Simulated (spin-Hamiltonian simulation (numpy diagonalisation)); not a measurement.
# Cd⁺: resonance fields against angle

Each point is a computed resonance of Cd⁺ (an ion with a single 5s electron) at 9.5 GHz for one direction of the field in the zy plane. Spin S = 1/2; g = 1.9972, 1.9958 and 1.9984 along x, y and z. Nuclei are left out.

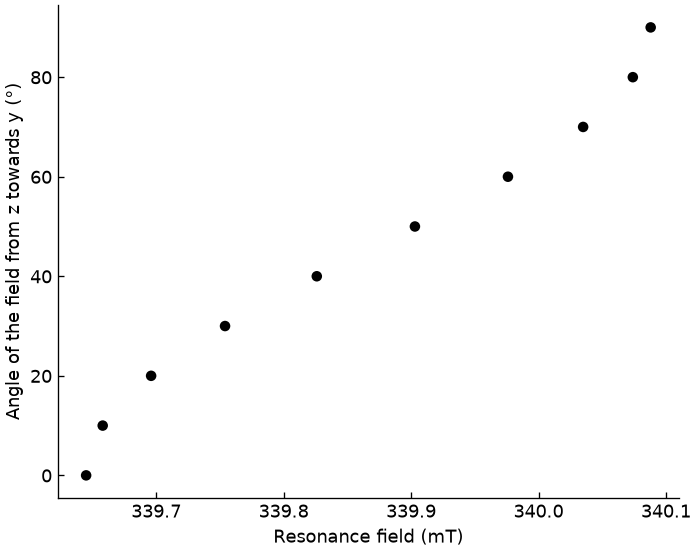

A spin 1/2 has one line at each angle. It sits at 339.6 mT with the field along z and at 340.1 mT along y, which gives g = 1.998 and 1.996 by hν = g μ_B B. In between g follows g² = gz² cos²θ + gy² sin²θ.
